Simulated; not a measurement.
```sh
dft run in.yaml --threads 2 --pin off --events-out ev --progress --plain --max-ram 4352MiB
```

```yaml
crystal:
  periodic: [false, false, false]
  atoms:
    - {symbol: B, position_ang: [-0.566099, 0.070942, -0.595282]}
    - {symbol: C, position_ang: [0.466961, 0.098090, 0.509105]}
    - {symbol: Cl, position_ang: [1.192779, -1.304760, 1.120257]}
    - {symbol: H, position_ang: [-0.907363, -0.964903, -1.079037]}
    - {symbol: H, position_ang: [-1.023842, 1.112189, -0.962492]}
    - {symbol: H, position_ang: [0.837566, 0.988442, 1.007449]}
basis:
  gaussian: {orbitals: def2-TZVPP}
magnetization: {spin_polarized: true, initial_magnetization: 1}
hamiltonian: {xc: pbe0, dispersion: d4}
output: {orbitals: {seedname: orbitals}}
```

Work out the structure from the coordinates.

It has 6 atoms: 1 carbon, 3 hydrogen, 1 boron and 1 chlorine (CH3BCl). The point group is Cs. It is an open-shell species. All atoms lie on one plane. Coordination: 1 B trigonal planar; 1 C trigonal planar.

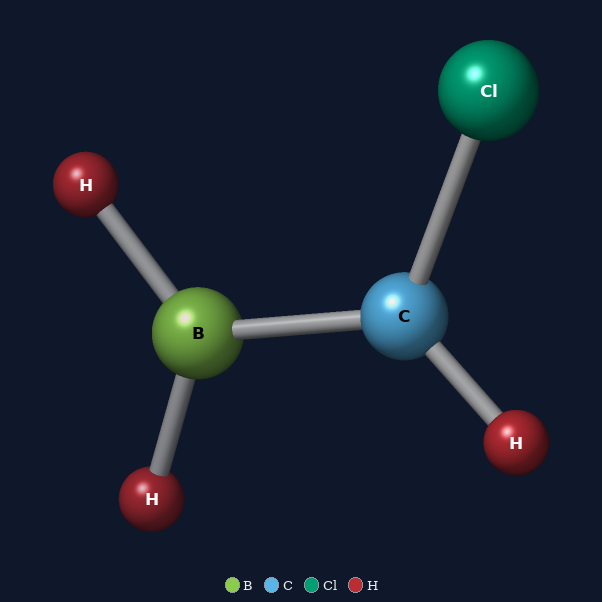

Time and hardware: the PBE0-D4/def2-TZVPP run behind this (6 atoms in its input) took 2 s of wall time on 2 threads of Arm Neoverse V2. The host was shared, and the program was a development build.
